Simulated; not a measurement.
# Band structures of PdTe₂ and PtTe₂

PdTe₂ and PtTe₂ in single layers of one structure, both from a PBEsol calculation by the program. They differ in one element alone, Pd and Pt, which stand in one column of the periodic table. Each panel has its zero at its own valence-band top.

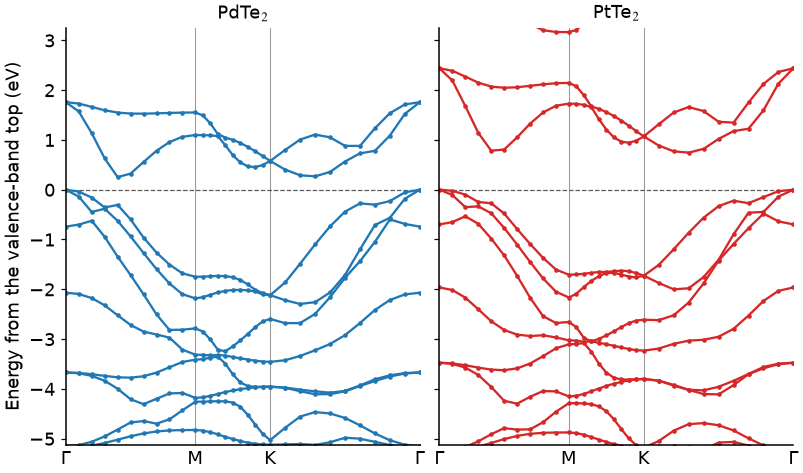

| compound | a (Å) | gap on the path (eV) | kind | valence top | conduction bottom |
| --- | --- | --- | --- | --- | --- |
| PdTe₂ | 3.97 | 0.25 | indirect | Γ | between Γ and M (about 40 % of the way from Γ) |
| PtTe₂ | 3.97 | 0.74 | indirect | Γ | between K and Γ (about 30 % of the way from K) |

From PdTe₂ to PtTe₂ the gap rises, from 0.25 to 0.74 eV. Both gaps are indirect on this path. Spin–orbit coupling is left out, which matters most for the heaviest of them.

Measured cost of the runs behind these results (SCF and bands, PBEsol, 3 atoms, k-mesh 6×6×1, cutoff 420 eV), on shared hosts:

| formula | hardware | wall time |
| --- | --- | --- |
| Te2Pd | 4 threads of Arm Neoverse V1 | 13 s |
| Te2Pt | 8 threads of Arm Neoverse V2 | 4.9 s |
